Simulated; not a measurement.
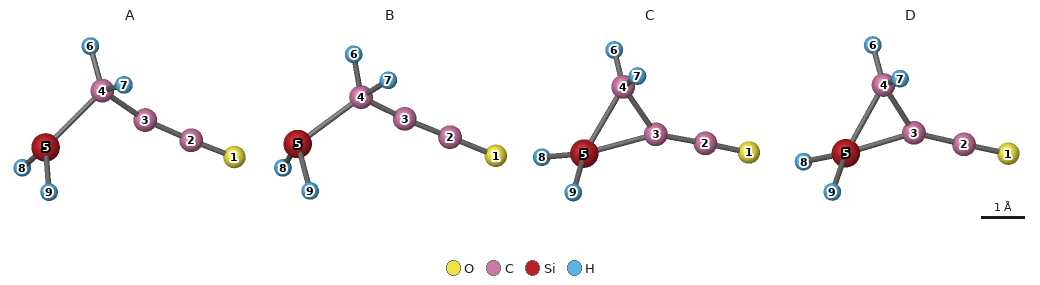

4 geometries from one relaxation of C$_{3}$H$_{4}$OSi, in shuffled order. A ball-and-stick model, seen at a tilt.

The run was meant to prepare an end point of a later path (hydrogen shift) calculation, from a guessed geometry; whether the relaxed structure still is that end point isn't judged here.

Computed with an electronic-structure code, RHF/def2-SVP. (no spin polarisation; force threshold 0.02 eV/Å; at most 50 steps)

Put them in the order of the run, from the start to the converged end.

Answer. B, A, D, C. They are steps 0, 2, 5, 11, at +707.0 kJ/mol, +264.7 kJ/mol, +14.6 kJ/mol relative to the last. The atom that moves furthest after the best rigid fit is Si5 (0.69 Å). By element the largest moves are Si 0.69 Å, H 0.59 Å, C 0.43 Å, O 0.20 Å. Some distances before and after: C3–Si5 2.683 → 1.804 Å, C3–C4 1.250 → 1.536 Å, O1–C2 1.241 → 1.141 Å, C2–C3 1.224 → 1.292 Å. New bonds form, among them: C3–Si5 (2.68 → 1.80 Å). Among the angles between lasting bonds that change: C3–C4–Si5 116.8° → 63.4°, H6–C4–H7 64.9° → 112.9°, C2–C3–C4 174.5° → 138.8°. The energy falls by 707.0 kJ/mol in 11 geometry steps. Largest force component: 11 eV/Å at the start, 0.019 eV/Å at the end. Cost: 21 s on 1 thread of Arm Neoverse V2 (shared host), peak memory 0.2 GiB.

Limits of the set-up: Hartree-Fock leaves out electron correlation.
